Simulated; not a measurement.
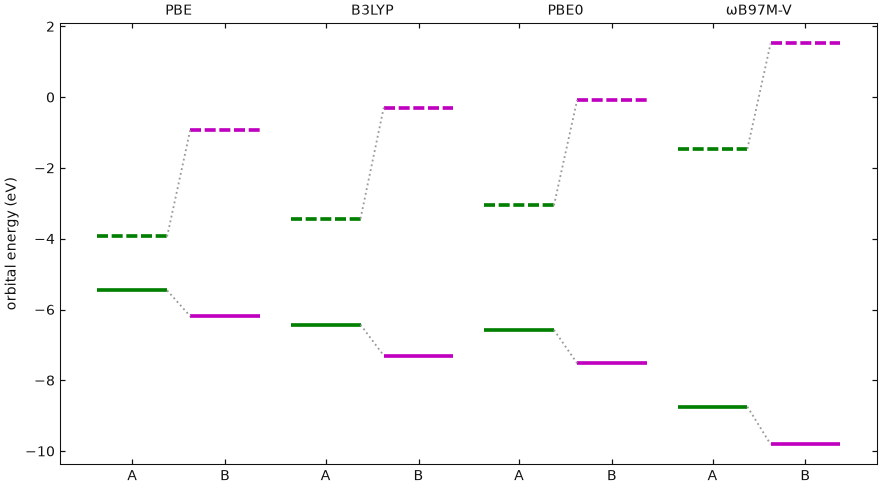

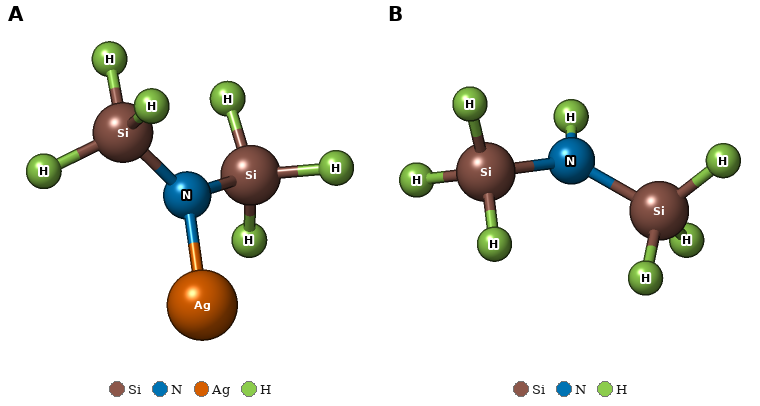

One change: A, AgSi₂NH₆ (SMILES [SiH3][N]([SiH3])[Ag]), becomes B, Si₂NH₇ (SMILES [SiH3]N[SiH3]). Ag on N is replaced by H. HOMO (solid) and LUMO (dashed) computed in def2-TZVPP at PBE0-D4/def2-TZVP geometries, both minima by their frequencies, gas phase. Empty levels above zero depend strongly on the basis.

Question: What does the change do to HOMO and LUMO?

Answer: PBE: the HOMO falls by 0.73 eV, the LUMO rises by 3.02 eV, and the separation goes from 1.52 to 5.28 eV. B3LYP: the HOMO falls by 0.87 eV, the LUMO rises by 3.14 eV, and the separation goes from 3.00 to 7.01 eV. PBE0: the HOMO falls by 0.94 eV, the LUMO rises by 2.98 eV, and the separation goes from 3.52 to 7.44 eV. ωB97M-V: the HOMO falls by 1.06 eV, the LUMO rises by 2.98 eV, and the separation goes from 7.28 to 11.32 eV.

Question: Do the functionals agree on the effect?

Answer: They agree on the direction for both levels; the HOMO shift lies between −1.06 and −0.73 eV and the LUMO shift between 2.98 and 3.14 eV, while the separations themselves differ by up to 6.0 eV between functionals.

Known limits of this run: core potentials past krypton.
